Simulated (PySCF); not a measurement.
# Run report: CClGaO₂, NMR shielding calculation

System: CClGaO₂.
Method: GIAO PBE0/pcSseg-2 NMR shielding, non-relativistic, gas phase (PySCF 2.14.0).

The geometry comes from this level: PBE0-D3(BJ)/def2-SVPD. Figures and captions count atoms from 1; the log counts them from 0 in places.

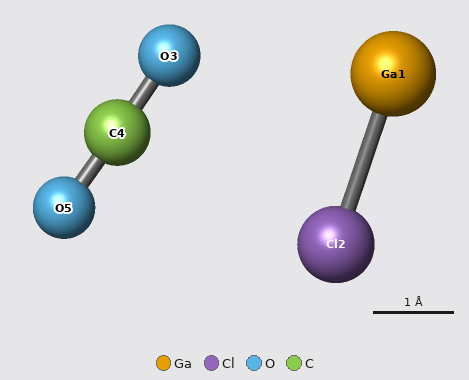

The structure (ball-and-stick view, seen at a tilt; atoms are numbered from 1 in the order of the input). Sticks mark near contacts. Bond lengths as drawn: Cl–Ga 2.27 Å and C–O 1.16 Å.

### Input file
```
{"job": {"kind": "nmr", "xc": "PBE0", "basis": "pcSseg-2"}, "charge": 0, "multiplicity": 1, "parts": [{"atoms": "0-1", "charge": 0, "multiplicity": 1}, {"atoms": "2-4", "charge": 0, "multiplicity": 1}]}
Ga    -0.175074    -0.289055    -0.943858
Cl    -0.032418     0.846063     1.013725
O     -1.832660     2.097536    -1.520855
C     -1.954765     2.893217    -0.679568
O     -2.092119     3.697862     0.137889
```

The first line tells a small driver script what to run in PySCF; the rest is the geometry in Å.

Machine: 1 CPU thread, shared host.

Launched with:
```bash
OMP_NUM_THREADS=1 python <driver script> task.json out
```

### Log
```
coarse grid: 29272 points
cycle   1  E = -2573.0338387655  dE =  6.349e-02  |g| = 1.346e+00  |ddm| = 1.838e+00
cycle   2  E = -2572.6719814690  dE =  3.619e-01  |g| = 2.063e+00  |ddm| = 1.468e+00
cycle   3  E = -2573.2367394466  dE = -5.648e-01  |g| = 1.727e-01  |ddm| = 9.502e-01
cycle   4  E = -2573.2373633042  dE = -6.239e-04  |g| = 1.699e-01  |ddm| = 1.334e-01
cycle   5  E = -2573.2421950473  dE = -4.832e-03  |g| = 2.678e-02  |ddm| = 6.592e-02
cycle   6  E = -2573.2423023904  dE = -1.073e-04  |g| = 6.403e-03  |ddm| = 1.265e-02
cycle   7  E = -2573.2423066651  dE = -4.275e-06  |g| = 1.907e-03  |ddm| = 3.307e-03
final grid: 58664 points
cycle   8  E = -2573.2423410366  dE =  4.512e-07  |g| = 2.529e-03  |ddm| = 3.093e-03
cycle   9  E = -2573.2423395241  dE =  1.512e-06  |g| = 3.890e-03  |ddm| = 3.931e-03
cycle  10  E = -2573.2423423117  dE = -2.788e-06  |g| = 3.984e-04  |ddm| = 2.246e-03
cycle  11  E = -2573.2423423380  dE = -2.626e-08  |g| = 9.490e-05  |ddm| = 2.244e-04
cycle  12  E = -2573.2423423395  dE = -1.540e-09  |g| = 2.090e-05  |ddm| = 4.315e-05
cycle  13  E = -2573.2423423396  dE = -9.186e-11  |g| = 5.153e-06  |ddm| = 1.374e-05
converged SCF energy = -2573.2423423396

GIAO shielding tensors (ppm)
atom      isotropic    diamagn.    paramagn.     s11        s22        s33       span
  0 Ga    1792.019    2639.438    -847.419   1332.691   1415.655   2627.710   1295.019
  1 Cl     550.152    1152.166    -602.015    197.601    331.090   1121.765    924.164
  2 O      203.379     393.696    -190.317     99.499    122.516    388.122    288.624
  3 C       51.389     265.423    -214.033    -64.741    -62.945    281.854    346.595
  4 O      193.758     390.865    -197.107     75.363    100.379    405.533    330.170

== part 1 alone, relaxed ==
coarse grid: 13736 points
cycle   1  E = -2384.6882045441  dE = -5.799e-01  |g| = 1.053e+00  |ddm| = 1.115e+00
cycle   2  E = -2384.5309972014  dE =  1.572e-01  |g| = 1.500e+00  |ddm| = 1.201e+00
cycle   3  E = -2384.7716103337  dE = -2.406e-01  |g| = 1.243e-01  |ddm| = 7.986e-01
cycle   4  E = -2384.7745704363  dE = -2.960e-03  |g| = 5.319e-02  |ddm| = 1.532e-01
cycle   5  E = -2384.7751831938  dE = -6.128e-04  |g| = 6.133e-03  |ddm| = 4.348e-02
cycle   6  E = -2384.7751895231  dE = -6.329e-06  |g| = 1.429e-03  |ddm| = 6.653e-03
final grid: 25040 points
cycle   7  E = -2384.7752210087  dE = -6.574e-08  |g| = 1.452e-03  |ddm| = 2.335e-03
cycle   8  E = -2384.7752209229  dE =  8.579e-08  |g| = 1.608e-03  |ddm| = 2.591e-03
cycle   9  E = -2384.7752214708  dE = -5.479e-07  |g| = 1.534e-04  |ddm| = 1.371e-03
cycle  10  E = -2384.7752214760  dE = -5.183e-09  |g| = 1.215e-05  |ddm| = 1.143e-04
cycle  11  E = -2384.7752214760  dE = -2.638e-11  |g| = 1.047e-05  |ddm| = 1.418e-05
converged SCF energy = -2384.7752214760

GIAO shielding tensors (ppm)
atom      isotropic    diamagn.    paramagn.     s11        s22        s33       span
  0 Ga    1731.421    2637.221    -905.800   1276.157   1276.157   2641.949   1365.792
  1 Cl     500.083    1148.369    -648.286    173.496    173.498   1153.256    979.761

== part 2 alone, relaxed ==
coarse grid: 3264 points
cycle   1  E = -188.3428853974  dE =  6.332e-01  |g| = 8.452e-01  |ddm| = 1.477e+00
cycle   2  E = -188.1061717254  dE =  2.367e-01  |g| = 1.464e+00  |ddm| = 8.969e-01
cycle   3  E = -188.4685833028  dE = -3.624e-01  |g| = 2.589e-02  |ddm| = 6.032e-01
cycle   4  E = -188.4686816887  dE = -9.839e-05  |g| = 1.107e-02  |ddm| = 2.341e-02
cycle   5  E = -188.4687056367  dE = -2.395e-05  |g| = 1.885e-03  |ddm| = 8.349e-03
cycle   6  E = -188.4687061209  dE = -4.842e-07  |g| = 1.916e-04  |ddm| = 6.865e-04
final grid: 33624 points
cycle   7  E = -188.4643851241  dE = -9.483e-06  |g| = 9.621e-03  |ddm| = 2.219e-02
cycle   8  E = -188.4643573399  dE =  2.778e-05  |g| = 1.614e-02  |ddm| = 9.235e-03
cycle   9  E = -188.4644002186  dE = -4.288e-05  |g| = 2.625e-04  |ddm| = 6.042e-03
cycle  10  E = -188.4644002304  dE = -1.178e-08  |g| = 6.922e-05  |ddm| = 1.774e-04
cycle  11  E = -188.4644002303  dE =  1.025e-10  |g| = 7.463e-05  |ddm| = 5.632e-05
cycle  12  E = -188.4644002313  dE = -1.013e-09  |g| = 3.368e-06  |ddm| = 2.843e-05
cycle  13  E = -188.4644002313  dE = -2.160e-12  |g| = 3.901e-07  |ddm| = 1.851e-06
converged SCF energy = -188.4644002313

GIAO shielding tensors (ppm)
atom      isotropic    diamagn.    paramagn.     s11        s22        s33       span
  0 O      212.664     392.324    -179.660    111.762    111.763    414.467    302.705
  1 C       51.471     266.406    -214.935    -65.568    -65.568    285.549    351.117
  2 O      212.663     392.324    -179.661    111.761    111.762    414.467    302.706
```

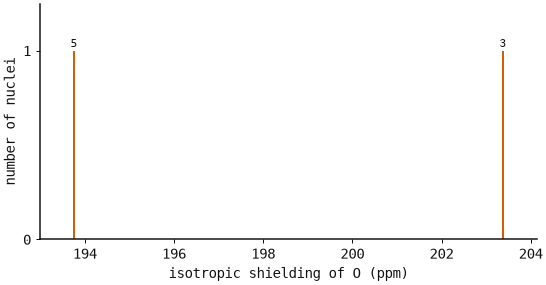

Isotropic shieldings of the oxygen nuclei in this fixed geometry, labelled by atom number; shielding grows to the right, so chemical shift grows to the left. The least shielded is O5 (193.8 ppm), the most shielded O3 (203.4 ppm).

### Summary

```tsv
quantity	value
outcome	converged
total energy	−2573.242342 hartree
HOMO	−7.50 eV
LUMO	−1.75 eV
dipole moment	2.68 D
isotropic shielding, Ga	1792.0 ppm
isotropic shielding, Cl	550.2 ppm
isotropic shielding, O	193.8 to 203.4 ppm
isotropic shielding, C	51.4 ppm
wall time	29 s
peak memory	0.81 GiB
```

### Remarks

Spin–orbit coupling is left out, which matters for the heavy atoms.

Hardware used: one thread of AMD EPYC 7R43. The machine was shared with other jobs.
